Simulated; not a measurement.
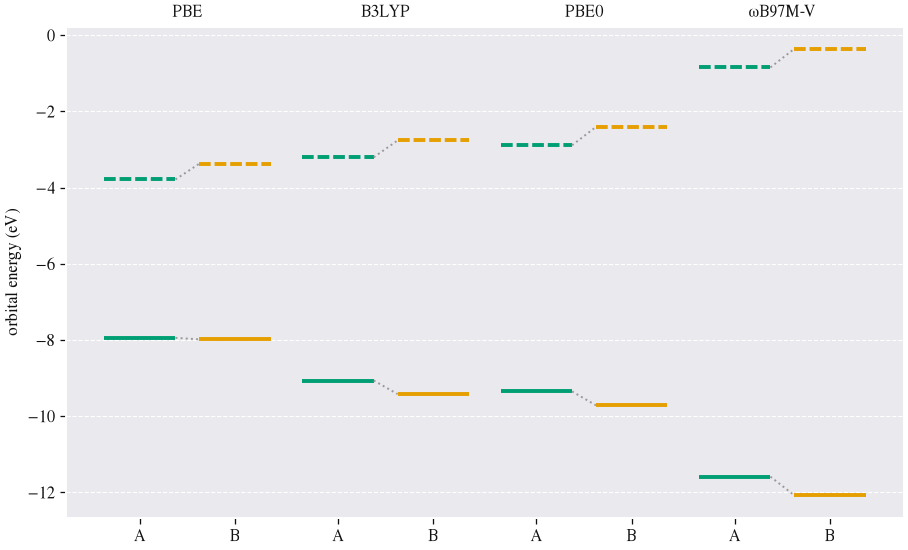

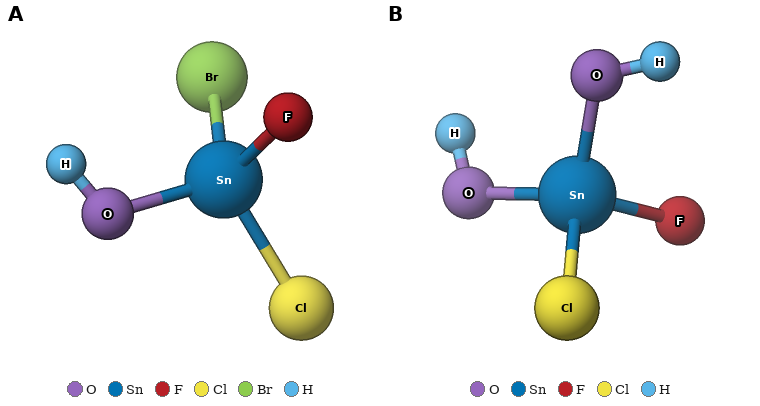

One change: A, SnHOBrClF (SMILES [OH][Sn@@]([F])([Cl])[Br]), becomes B, SnH₂O₂ClF (SMILES [OH][Sn]([OH])([F])[Cl]). Br on Sn is replaced by OH. HOMO (solid) and LUMO (dashed) computed in def2-TZVPP at PBE0-D4/def2-TZVP geometries, both minima by their frequencies, gas phase.

> What does the change do to HOMO and LUMO?

PBE: the HOMO falls by 0.04 eV, the LUMO rises by 0.41 eV, and the separation goes from 4.16 to 4.61 eV. B3LYP: the HOMO falls by 0.36 eV, the LUMO rises by 0.44 eV, and the separation goes from 5.86 to 6.66 eV. PBE0: the HOMO falls by 0.36 eV, the LUMO rises by 0.48 eV, and the separation goes from 6.46 to 7.31 eV. ωB97M-V: the HOMO falls by 0.49 eV, the LUMO rises by 0.49 eV, and the separation goes from 10.74 to 11.72 eV.

> Do the functionals agree on the effect?

They agree on the direction for both levels; the HOMO shift lies between −0.49 and −0.04 eV and the LUMO shift between 0.41 and 0.49 eV, while the separations themselves differ by up to 7.1 eV between functionals.

Known limits of this run: core potentials past krypton; spin-orbit coupling is left out, and with Sn it can shift these values.
